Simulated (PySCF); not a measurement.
# C5H6F2: core binding energies at several levels of theory, part 4 of 4

PySCF 2.14.0. Atoms count from 0. Earlier steps stand in the parts before.

### Step 8. X-ray photoelectron lines: SCAN, X2C

The job: settings as JSON, then the geometry in Å.

```
{"job": {"kind": "xps", "basis": "def2-TZVP"}, "charge": 0, "multiplicity": 1}
C     -2.018074    -0.124427    -0.026111
C     -0.669458     0.454922    -0.137948
C      0.220740     1.295837    -0.581571
F      0.488063     2.321694    -1.351458
C      0.749368     0.330012     0.356371
C      1.663748    -0.828382     0.061401
F      0.991503     0.759800     1.653702
H     -2.354626    -0.098835     1.021749
H     -2.744228     0.424866    -0.641019
H     -2.016065    -1.179498    -0.342776
H      1.454283    -1.661374     0.749666
H      1.533297    -1.179574    -0.971062
H      2.713656    -0.533049     0.205422
```

With the program's defaults for keys left out, this is: delta-SCF UKS SCAN, def2-TZVP on the ionised atom, pcseg-1 elsewhere, spin-free X2C.

Log:

```text
ground state, core basis on atom 0 (C), 145 functions
  cycle   1  E = -393.69166646  |g| = 6.39e-01
  cycle   2  E = -393.59388429  |g| = 9.73e-01
  cycle   3  E = -393.76551279  |g| = 1.74e-01
  cycle   4  E = -393.77208099  |g| = 4.96e-02
  cycle   5  E = -393.77247730  |g| = 3.00e-02
  cycle   6  E = -393.77267358  |g| = 5.85e-03
  cycle   7  E = -393.77268183  |g| = 1.50e-03
  cycle   8  E = -393.77268201  |g| = 5.86e-04
  cycle   9  E = -393.77268247  |g| = 2.54e-04
  E(ground) = -393.77643036 Eh
hole in C 1s of atom 0
  cycle   1  E = -382.50370578  |g| = 1.47e+00
  cycle   2  E = -381.57636280  |g| = 1.84e+00
  cycle   3  E = -382.79832593  |g| = 6.89e-01
  cycle   4  E = -382.95871532  |g| = 4.24e-01
  cycle   5  E = -383.04153628  |g| = 7.98e-02
  cycle   6  E = -383.04341374  |g| = 4.78e-02
  cycle   7  E = -383.04426189  |g| = 1.28e-02
  cycle   8  E = -383.04432975  |g| = 3.87e-03
  cycle   9  E = -383.04434112  |g| = 2.20e-03
  cycle  10  E = -383.04434480  |g| = 1.32e-03
  cycle  11  E = -383.04434671  |g| = 7.88e-04
  cycle  12  E = -383.04434810  |g| = 4.20e-04
  E(ion) = -383.04760269 Eh   <S^2> = 0.7672   hole on atom = 1.000   binding energy = 291.946 eV
ground state, core basis on atom 1 (C), 145 functions
  cycle   1  E = -393.77828617  |g| = 2.43e-02
  cycle   2  E = -393.77817114  |g| = 3.30e-02
  cycle   3  E = -393.77841205  |g| = 9.19e-03
  cycle   4  E = -393.77842781  |g| = 3.03e-03
  cycle   5  E = -393.77843070  |g| = 1.15e-03
  cycle   6  E = -393.77843083  |g| = 2.72e-04
  E(ground) = -393.78328215 Eh
hole in C 1s of atom 1
  cycle   1  E = -382.50358082  |g| = 1.48e+00
  cycle   2  E = -381.21376726  |g| = 2.09e+00
  cycle   3  E = -382.83888457  |g| = 7.43e-01
  cycle   4  E = -383.02772876  |g| = 3.15e-01
  cycle   5  E = -383.05828113  |g| = 1.14e-01
  cycle   6  E = -383.06305666  |g| = 3.88e-02
  cycle   7  E = -383.06374775  |g| = 1.16e-02
  cycle   8  E = -383.06384364  |g| = 6.01e-03
  cycle   9  E = -383.06389668  |g| = 2.97e-03
  cycle  10  E = -383.06391180  |g| = 2.41e-03
  cycle  11  E = -383.06391738  |g| = 1.01e-03
  cycle  12  E = -383.06391823  |g| = 5.63e-04
  cycle  13  E = -383.06391813  |g| = 1.84e-04
  E(ion) = -383.06825850 Eh   <S^2> = 0.7954   hole on atom = 1.000   binding energy = 291.571 eV
ground state, core basis on atom 2 (C), 145 functions
  cycle   1  E = -393.78178006  |g| = 2.62e-02
  cycle   2  E = -393.78132570  |g| = 5.17e-02
  cycle   3  E = -393.78190410  |g| = 6.88e-03
  cycle   4  E = -393.78191553  |g| = 2.64e-03
  cycle   5  E = -393.78191727  |g| = 7.68e-04
  cycle   6  E = -393.78191890  |g| = 2.13e-04
  E(ground) = -393.78615971 Eh
hole in C 1s of atom 2
  cycle   1  E = -382.44327041  |g| = 1.48e+00
  cycle   2  E = -380.45804657  |g| = 2.42e+00
  cycle   3  E = -382.73135278  |g| = 7.74e-01
  cycle   4  E = -382.89654721  |g| = 5.23e-01
  cycle   5  E = -382.99052056  |g| = 1.61e-01
  cycle   6  E = -382.99823256  |g| = 7.72e-02
  cycle   7  E = -383.00054179  |g| = 1.93e-02
  cycle   8  E = -383.00074017  |g| = 7.23e-03
  cycle   9  E = -383.00081325  |g| = 3.86e-03
  cycle  10  E = -383.00085743  |g| = 2.58e-03
  cycle  11  E = -383.00087136  |g| = 1.30e-03
  cycle  12  E = -383.00087399  |g| = 6.10e-04
  cycle  13  E = -383.00087511  |g| = 2.30e-04
  E(ion) = -383.00527215 Eh   <S^2> = 0.8005   hole on atom = 1.000   binding energy = 293.363 eV
ground state, core basis on atom 3 (F), 145 functions
  cycle   1  E = -393.81404980  |g| = 6.13e-02
  cycle   2  E = -393.81219289  |g| = 1.14e-01
  cycle   3  E = -393.81447228  |g| = 1.65e-02
  cycle   4  E = -393.81452694  |g| = 8.16e-03
  cycle   5  E = -393.81454116  |g| = 1.09e-03
  cycle   6  E = -393.81454118  |g| = 2.77e-04
  E(ground) = -393.81983526 Eh
hole in F 1s of atom 3
  cycle   1  E = -367.41877700  |g| = 2.46e+00
  cycle   2  E = -366.39305945  |g| = 2.33e+00
  cycle   3  E = -367.52624436  |g| = 1.17e+00
  cycle   4  E = -368.17512137  |g| = 5.09e-01
  cycle   5  E = -368.29170212  |g| = 1.09e-01
  cycle   6  E = -368.29432371  |g| = 7.57e-02
  cycle   7  E = -368.29680575  |g| = 1.49e-02
  cycle   8  E = -368.29686095  |g| = 8.95e-03
  cycle   9  E = -368.29689790  |g| = 1.42e-03
  cycle  10  E = -368.29690277  |g| = 1.08e-03
  cycle  11  E = -368.29690798  |g| = 8.92e-04
  cycle  12  E = -368.29691371  |g| = 5.17e-04
  cycle  13  E = -368.29691618  |g| = 2.48e-04
  E(ion) = -368.30866702 Eh   <S^2> = 0.7605   hole on atom = 1.000   binding energy = 694.194 eV
ground state, core basis on atom 4 (C), 145 functions
  cycle   1  E = -393.78033911  |g| = 9.11e-02
  cycle   2  E = -393.77696663  |g| = 1.67e-01
  cycle   3  E = -393.78155304  |g| = 1.62e-02
  cycle   4  E = -393.78161320  |g| = 5.00e-03
  cycle   5  E = -393.78161841  |g| = 1.34e-03
  cycle   6  E = -393.78161808  |g| = 4.61e-04
  E(ground) = -393.78491948 Eh
hole in C 1s of atom 4
  cycle   1  E = -382.43988750  |g| = 1.48e+00
  cycle   2  E = -380.63107043  |g| = 2.39e+00
  cycle   3  E = -382.83591320  |g| = 6.00e-01
  cycle   4  E = -382.92919998  |g| = 4.14e-01
  cycle   5  E = -382.98448005  |g| = 1.14e-01
  cycle   6  E = -382.98860170  |g| = 3.82e-02
  cycle   7  E = -382.98920895  |g| = 1.44e-02
  cycle   8  E = -382.98930869  |g| = 6.10e-03
  cycle   9  E = -382.98933420  |g| = 3.26e-03
  cycle  10  E = -382.98934017  |g| = 2.10e-03
  cycle  11  E = -382.98934229  |g| = 7.53e-04
  cycle  12  E = -382.98934364  |g| = 2.56e-04
  E(ion) = -382.99295277 Eh   <S^2> = 0.7751   hole on atom = 1.000   binding energy = 293.664 eV
ground state, core basis on atom 5 (C), 145 functions
  cycle   1  E = -393.77329770  |g| = 2.24e-02
  cycle   2  E = -393.77320785  |g| = 3.04e-02
  cycle   3  E = -393.77340316  |g| = 5.84e-03
  cycle   4  E = -393.77340503  |g| = 2.59e-03
  cycle   5  E = -393.77340921  |g| = 3.89e-04
  E(ground) = -393.77740510 Eh
hole in C 1s of atom 5
  cycle   1  E = -382.52761052  |g| = 1.47e+00
  cycle   2  E = -381.91424703  |g| = 1.66e+00
  cycle   3  E = -382.98442221  |g| = 4.36e-01
  cycle   4  E = -383.04295323  |g| = 2.49e-01
  cycle   5  E = -383.06546796  |g| = 4.69e-02
  cycle   6  E = -383.06601814  |g| = 2.83e-02
  cycle   7  E = -383.06635968  |g| = 7.17e-03
  cycle   8  E = -383.06637932  |g| = 3.92e-03
  cycle   9  E = -383.06638771  |g| = 2.25e-03
  cycle  10  E = -383.06639062  |g| = 6.44e-04
  cycle  11  E = -383.06639206  |g| = 2.69e-04
  E(ion) = -383.06973108 Eh   <S^2> = 0.7663   hole on atom = 1.000   binding energy = 291.371 eV
ground state, core basis on atom 6 (F), 145 functions
  cycle   1  E = -393.81407253  |g| = 4.95e-02
  cycle   2  E = -393.81365653  |g| = 6.62e-02
  cycle   3  E = -393.81427894  |g| = 1.36e-02
  cycle   4  E = -393.81430550  |g| = 3.40e-03
  cycle   5  E = -393.81430887  |g| = 8.70e-04
  cycle   6  E = -393.81430894  |g| = 3.17e-04
  E(ground) = -393.81979464 Eh
hole in F 1s of atom 6
  cycle   1  E = -367.48850282  |g| = 2.46e+00
  cycle   2  E = -367.10775341  |g| = 2.06e+00
  cycle   3  E = -368.12715665  |g| = 7.03e-01
  cycle   4  E = -368.29320493  |g| = 3.94e-01
  cycle   5  E = -368.36138274  |g| = 6.94e-02
  cycle   6  E = -368.36223931  |g| = 4.97e-02
  cycle   7  E = -368.36315308  |g| = 9.27e-03
  cycle   8  E = -368.36318505  |g| = 4.33e-03
  cycle   9  E = -368.36319304  |g| = 2.00e-03
  cycle  10  E = -368.36319523  |g| = 4.29e-04
  E(ion) = -368.37507278 Eh   <S^2> = 0.7569   hole on atom = 1.000   binding energy = 692.386 eV
```

Run time: 48 s. Hardware: 1 thread of Arm Neoverse V1, shared host; peak memory 0.53 GiB.

The holes in one table. −ε is the ground-state orbital energy:

| hole | stands for | environment | ΔSCF (eV) | −ε (eV) | ⟨S²⟩ |
| --- | --- | --- | --- | --- | --- |
| C1s on C0 | C0 | allylic methyl carbon | 291.95 | 274.3 | 0.767 |
| C1s on C1 | C1 | fully substituted alkene carbon | 291.57 | 274.4 | 0.795 |
| C1s on C2 | C2 | fully substituted alkene carbon bonded to F | 293.36 | 276.2 | 0.800 |
| F1s on F3 | F3 | vinylic fluorine | 694.19 | 667.9 | 0.760 |
| C1s on C4 | C4 | three-membered-ring carbon bearing a halogen | 293.66 | 276.3 | 0.775 |
| C1s on C5 | C5 | methyl carbon | 291.37 | 273.6 | 0.766 |
| F1s on F6 | F6 | fluorine on an sp3 carbon | 692.39 | 666.0 | 0.757 |

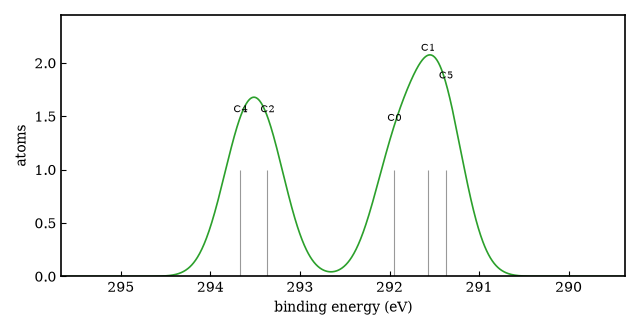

The C1s photoelectron lines, weighted by the number of atoms. Lines are broadened to a width of 0.60 eV (Gaussian).

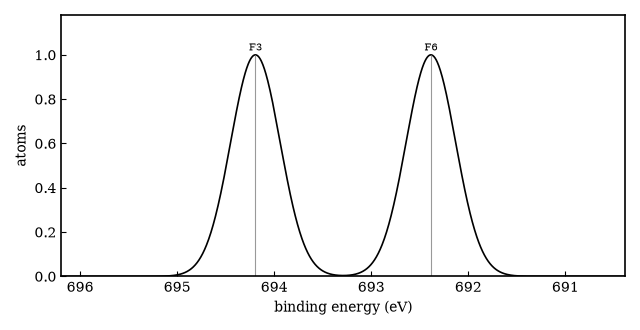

The F1s photoelectron lines, weighted by the number of atoms. Lines are broadened to a width of 0.60 eV (Gaussian).

### Step 9. Core-electron binding energies: SCAN, non-relativistic

The job, as its differences from that of step 8:

```diff
@@ -1,2 +1,2 @@
-{"job": {"kind": "xps", "basis": "def2-TZVP"}, "charge": 0, "multiplicity": 1}
+{"job": {"kind": "xps", "x2c": false}, "charge": 0, "multiplicity": 1}
 C     -2.018074    -0.124427    -0.026111
```

Level: delta-SCF UKS SCAN, pcX-2 on the ionised atom, pcseg-1 elsewhere, non-relativistic.

Log:

```text
ground state, core basis on atom 0 (C), 159 functions
  cycle   1  E = -393.45523047  |g| = 6.33e-01
  cycle   2  E = -393.36076790  |g| = 9.57e-01
  cycle   3  E = -393.52740347  |g| = 1.74e-01
  cycle   4  E = -393.53389885  |g| = 5.32e-02
  cycle   5  E = -393.53436982  |g| = 3.13e-02
  cycle   6  E = -393.53458127  |g| = 6.11e-03
  cycle   7  E = -393.53459231  |g| = 1.52e-03
  cycle   8  E = -393.53459154  |g| = 5.96e-04
  cycle   9  E = -393.53459121  |g| = 2.54e-04
  E(ground) = -393.53797850 Eh
hole in C 1s of atom 0
  cycle   1  E = -382.26764269  |g| = 1.50e+00
  cycle   2  E = -381.28310121  |g| = 1.99e+00
  cycle   3  E = -382.61140152  |g| = 6.46e-01
  cycle   4  E = -382.72556197  |g| = 4.52e-01
  cycle   5  E = -382.82113358  |g| = 8.13e-02
  cycle   6  E = -382.82285596  |g| = 4.94e-02
  cycle   7  E = -382.82375232  |g| = 1.33e-02
  cycle   8  E = -382.82382022  |g| = 5.07e-03
  cycle   9  E = -382.82383547  |g| = 2.17e-03
  cycle  10  E = -382.82384013  |g| = 1.52e-03
  cycle  11  E = -382.82384332  |g| = 7.93e-04
  cycle  12  E = -382.82384479  |g| = 4.77e-04
  E(ion) = -382.82707209 Eh   <S^2> = 0.7687   hole on atom = 1.000   binding energy = 291.459 eV
ground state, core basis on atom 1 (C), 159 functions
  cycle   1  E = -393.53944155  |g| = 4.41e-02
  cycle   2  E = -393.53930790  |g| = 3.33e-02
  cycle   3  E = -393.53941589  |g| = 2.55e-02
  cycle   4  E = -393.53955244  |g| = 8.90e-03
  cycle   5  E = -393.53957187  |g| = 1.29e-03
  cycle   6  E = -393.53957287  |g| = 3.37e-04
  E(ground) = -393.54400597 Eh
hole in C 1s of atom 1
  cycle   1  E = -382.26727274  |g| = 1.52e+00
  cycle   2  E = -380.91901525  |g| = 2.25e+00
  cycle   3  E = -382.66571344  |g| = 6.75e-01
  cycle   4  E = -382.79615958  |g| = 3.69e-01
  cycle   5  E = -382.83874261  |g| = 1.17e-01
  cycle   6  E = -382.84343005  |g| = 3.95e-02
  cycle   7  E = -382.84412668  |g| = 1.33e-02
  cycle   8  E = -382.84424116  |g| = 7.11e-03
  cycle   9  E = -382.84428721  |g| = 3.09e-03
  cycle  10  E = -382.84430776  |g| = 2.57e-03
  cycle  11  E = -382.84431247  |g| = 9.40e-04
  cycle  12  E = -382.84431263  |g| = 5.78e-04
  cycle  13  E = -382.84431228  |g| = 1.54e-04
  E(ion) = -382.84859143 Eh   <S^2> = 0.7986   hole on atom = 1.000   binding energy = 291.037 eV
ground state, core basis on atom 2 (C), 159 functions
  cycle   1  E = -393.54335167  |g| = 4.17e-02
  cycle   2  E = -393.54319495  |g| = 3.20e-02
  cycle   3  E = -393.54319914  |g| = 3.11e-02
  cycle   4  E = -393.54341345  |g| = 4.43e-03
  cycle   5  E = -393.54341818  |g| = 9.65e-04
  cycle   6  E = -393.54341627  |g| = 2.96e-04
  E(ground) = -393.54729812 Eh
hole in C 1s of atom 2
  cycle   1  E = -382.20613469  |g| = 1.52e+00
  cycle   2  E = -380.08092748  |g| = 2.62e+00
  cycle   3  E = -382.54099306  |g| = 7.41e-01
  cycle   4  E = -382.66124211  |g| = 5.59e-01
  cycle   5  E = -382.77068137  |g| = 1.53e-01
  cycle   6  E = -382.77764923  |g| = 7.55e-02
  cycle   7  E = -382.77975211  |g| = 2.20e-02
  cycle   8  E = -382.77998154  |g| = 7.20e-03
  cycle   9  E = -382.78003848  |g| = 3.70e-03
  cycle  10  E = -382.78007183  |g| = 2.29e-03
  cycle  11  E = -382.78008269  |g| = 1.25e-03
  cycle  12  E = -382.78008558  |g| = 5.87e-04
  cycle  13  E = -382.78008547  |g| = 2.82e-04
  E(ion) = -382.78455337 Eh   <S^2> = 0.7995   hole on atom = 1.000   binding energy = 292.869 eV
ground state, core basis on atom 3 (F), 159 functions
  cycle   1  E = -393.57710617  |g| = 6.76e-02
  cycle   2  E = -393.57592645  |g| = 9.05e-02
  cycle   3  E = -393.57721858  |g| = 3.10e-02
  cycle   4  E = -393.57738566  |g| = 1.15e-02
  cycle   5  E = -393.57741595  |g| = 9.02e-04
  cycle   6  E = -393.57741560  |g| = 3.32e-04
  E(ground) = -393.58301422 Eh
hole in F 1s of atom 3
  cycle   1  E = -367.20720083  |g| = 2.58e+00
  cycle   2  E = -366.14633754  |g| = 2.58e+00
  cycle   3  E = -367.39926282  |g| = 1.13e+00
  cycle   4  E = -367.93817519  |g| = 5.98e-01
  cycle   5  E = -368.10574618  |g| = 9.09e-02
  cycle   6  E = -368.10660454  |g| = 7.89e-02
  cycle   7  E = -368.10931860  |g| = 1.42e-02
  cycle   8  E = -368.10936564  |g| = 9.01e-03
  cycle   9  E = -368.10940248  |g| = 1.50e-03
  cycle  10  E = -368.10940733  |g| = 1.10e-03
  cycle  11  E = -368.10941135  |g| = 9.01e-04
  cycle  12  E = -368.10941942  |g| = 5.26e-04
  cycle  13  E = -368.10942038  |g| = 2.36e-04
  E(ion) = -368.12124787 Eh   <S^2> = 0.7611   hole on atom = 1.000   binding energy = 692.850 eV
ground state, core basis on atom 4 (C), 159 functions
  cycle   1  E = -393.54176039  |g| = 9.91e-02
  cycle   2  E = -393.53836386  |g| = 1.68e-01
  cycle   3  E = -393.54294273  |g| = 2.11e-02
  cycle   4  E = -393.54297063  |g| = 1.76e-02
  cycle   5  E = -393.54304603  |g| = 2.25e-03
  cycle   6  E = -393.54304709  |g| = 6.20e-04
  cycle   7  E = -393.54304650  |g| = 1.90e-04
  E(ground) = -393.54606525 Eh
hole in C 1s of atom 4
  cycle   1  E = -382.20193173  |g| = 1.51e+00
  cycle   2  E = -380.26433054  |g| = 2.58e+00
  cycle   3  E = -382.63342195  |g| = 5.69e-01
  cycle   4  E = -382.69665155  |g| = 4.49e-01
  cycle   5  E = -382.76265925  |g| = 1.15e-01
  cycle   6  E = -382.76675953  |g| = 3.60e-02
  cycle   7  E = -382.76725470  |g| = 1.55e-02
  cycle   8  E = -382.76735580  |g| = 7.65e-03
  cycle   9  E = -382.76738869  |g| = 2.92e-03
  cycle  10  E = -382.76739214  |g| = 2.24e-03
  cycle  11  E = -382.76739543  |g| = 7.51e-04
  cycle  12  E = -382.76739518  |g| = 2.95e-04
  E(ion) = -382.77107517 Eh   <S^2> = 0.7758   hole on atom = 1.000   binding energy = 293.202 eV
ground state, core basis on atom 5 (C), 159 functions
  cycle   1  E = -393.53472840  |g| = 4.19e-02
  cycle   2  E = -393.53463481  |g| = 3.04e-02
  cycle   3  E = -393.53474676  |g| = 2.07e-02
  cycle   4  E = -393.53481854  |g| = 4.64e-03
  cycle   5  E = -393.53482416  |g| = 4.57e-04
  E(ground) = -393.53845859 Eh
hole in C 1s of atom 5
  cycle   1  E = -382.29114254  |g| = 1.50e+00
  cycle   2  E = -381.62654731  |g| = 1.82e+00
  cycle   3  E = -382.78256425  |g| = 3.93e-01
  cycle   4  E = -382.82110426  |g| = 2.54e-01
  cycle   5  E = -382.84449745  |g| = 5.34e-02
  cycle   6  E = -382.84514369  |g| = 2.92e-02
  cycle   7  E = -382.84549256  |g| = 8.78e-03
  cycle   8  E = -382.84551658  |g| = 5.39e-03
  cycle   9  E = -382.84553044  |g| = 2.13e-03
  cycle  10  E = -382.84553314  |g| = 8.24e-04
  cycle  11  E = -382.84553346  |g| = 2.64e-04
  E(ion) = -382.84888130 Eh   <S^2> = 0.7678   hole on atom = 1.000   binding energy = 290.878 eV
ground state, core basis on atom 6 (F), 159 functions
  cycle   1  E = -393.57681053  |g| = 5.94e-02
  cycle   2  E = -393.57667044  |g| = 3.91e-02
  cycle   3  E = -393.57675928  |g| = 3.29e-02
  cycle   4  E = -393.57692019  |g| = 3.65e-03
  cycle   5  E = -393.57692129  |g| = 9.71e-04
  cycle   6  E = -393.57692078  |g| = 3.59e-04
  E(ground) = -393.58266677 Eh
hole in F 1s of atom 6
  cycle   1  E = -367.27584791  |g| = 2.58e+00
  cycle   2  E = -366.86015372  |g| = 2.32e+00
  cycle   3  E = -367.97394035  |g| = 6.55e-01
  cycle   4  E = -368.08399702  |g| = 4.48e-01
  cycle   5  E = -368.17412717  |g| = 6.08e-02
  cycle   6  E = -368.17455068  |g| = 5.15e-02
  cycle   7  E = -368.17552609  |g| = 9.86e-03
  cycle   8  E = -368.17555996  |g| = 4.55e-03
  cycle   9  E = -368.17556837  |g| = 2.12e-03
  cycle  10  E = -368.17557042  |g| = 4.90e-04
  E(ion) = -368.18748545 Eh   <S^2> = 0.7576   hole on atom = 1.000   binding energy = 691.038 eV
```

Wall time 50 s (1 thread of Arm Neoverse V1, shared host); peak memory 0.62 GiB.

Binding energies by hole, beside the orbital energy of the ground state; the difference holds orbital relaxation and, for a density functional, its self-interaction error:

| hole | stands for | environment | ΔSCF (eV) | −ε (eV) | ⟨S²⟩ |
| --- | --- | --- | --- | --- | --- |
| C1s on C0 | C0 | allylic methyl carbon | 291.46 | 274.3 | 0.769 |
| C1s on C1 | C1 | fully substituted alkene carbon | 291.04 | 274.4 | 0.799 |
| C1s on C2 | C2 | fully substituted alkene carbon bonded to F | 292.87 | 276.2 | 0.799 |
| F1s on F3 | F3 | vinylic fluorine | 692.85 | 667.2 | 0.761 |
| C1s on C4 | C4 | three-membered-ring carbon bearing a halogen | 293.20 | 276.3 | 0.776 |
| C1s on C5 | C5 | methyl carbon | 290.88 | 273.6 | 0.768 |
| F1s on F6 | F6 | fluorine on an sp3 carbon | 691.04 | 665.4 | 0.758 |

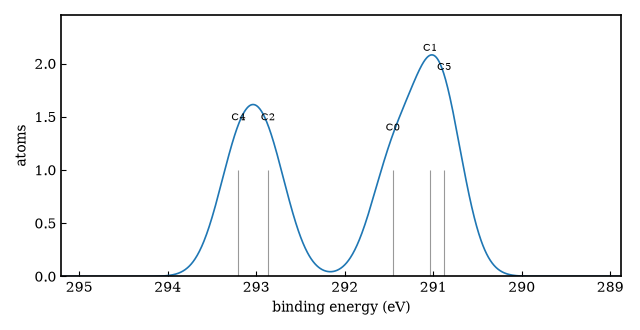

The C1s photoelectron lines, weighted by the number of atoms. Lines are broadened to a width of 0.60 eV (Gaussian).

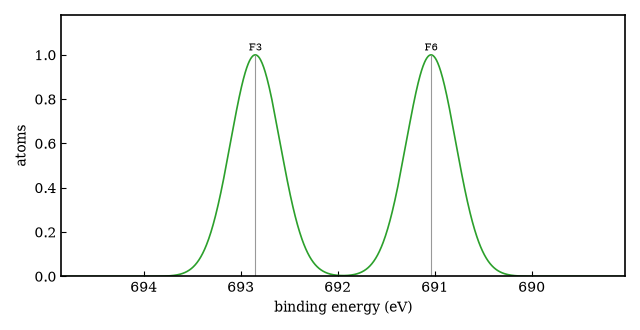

The F1s photoelectron lines, weighted by the number of atoms. Lines are broadened to a width of 0.60 eV (Gaussian).

### Step 10. Outcome

What follows sums up all 4 parts.

| quantity | value |
| --- | --- |
| C1s binding energies, SCAN/pcX-2 | C4 293.30, C2 292.97, C0 291.56, C1 291.14, C5 290.98 eV |
| F1s binding energies, SCAN/pcX-2 | F3 693.49, F6 691.68 eV |
| C1s binding energies, B3LYP/pcX-2 | C4 293.40, C2 293.10, C0 291.68, C1 291.30, C5 291.08 eV |
| F1s binding energies, B3LYP/pcX-2 | F3 693.23, F6 691.38 eV |
| C1s binding energies, PBE0/pcX-2 | C4 292.92, C2 292.58, C0 291.12, C1 290.82, C5 290.51 eV |
| F1s binding energies, PBE0/pcX-2 | F3 692.68, F6 690.79 eV |
| C1s binding energies, PBE/pcX-2 | C4 292.33, C2 292.01, C0 290.67, C1 290.31, C5 290.08 eV |
| F1s binding energies, PBE/pcX-2 | F3 692.34, F6 690.52 eV |
| C1s binding energies, HF/pcX-2 (standing for 3 of 5 atoms) | C4 293.54, C0 291.60, C5 290.99 eV |
| F1s binding energies, HF/pcX-2 | F3 692.84, F6 690.83 eV |
| C1s binding energies, SCAN/pcX-1 | C4 293.30, C2 293.02, C0 291.57, C1 291.17, C5 290.98 eV |
| F1s binding energies, SCAN/pcX-1 | F3 693.65, F6 691.78 eV |
| C1s binding energies, SCAN/def2-TZVP | C4 293.66, C2 293.36, C0 291.95, C1 291.57, C5 291.37 eV |
| F1s binding energies, SCAN/def2-TZVP | F3 694.19, F6 692.39 eV |
| C1s binding energies, SCAN/pcX-2, non-relativistic | C4 293.20, C2 292.87, C0 291.46, C1 291.04, C5 290.88 eV |
| F1s binding energies, SCAN/pcX-2, non-relativistic | F3 692.85, F6 691.04 eV |

In words: Single values in the summary come from the first sound run of each kind (SCAN/pcX-2), which need not be the best level. At SCAN/pcX-2: F3 (vinylic fluorine) binds its F1s electron 1.81 eV more tightly than F6 (fluorine on an sp3 carbon). At B3LYP/pcX-2: The C1s levels kept as sound span 2.32 eV, from C5 (methyl carbon) up to C4 (three-membered-ring carbon bearing a halogen). At PBE0/pcX-2: The C1s levels kept as sound span 2.41 eV, from C5 (methyl carbon) up to C4 (three-membered-ring carbon bearing a halogen). At PBE/pcX-2: F3 (vinylic fluorine) binds its F1s electron 1.82 eV more tightly than F6 (fluorine on an sp3 carbon). At HF/pcX-2: The C1s levels kept as sound span 2.56 eV, from C5 (methyl carbon) up to C4 (three-membered-ring carbon bearing a halogen). Only 3 of the 5 C atoms are covered by sound results. At SCAN/def2-TZVP: C4 (three-membered-ring carbon bearing a halogen) binds its C1s electron 2.29 eV more tightly than C5 (methyl carbon). At SCAN/pcX-2, non-relativistic: C4 (three-membered-ring carbon bearing a halogen) binds its C1s electron 2.32 eV more tightly than C5 (methyl carbon). The F1s levels kept as sound span 1.81 eV, from F6 (fluorine on an sp3 carbon) up to F3 (vinylic fluorine).
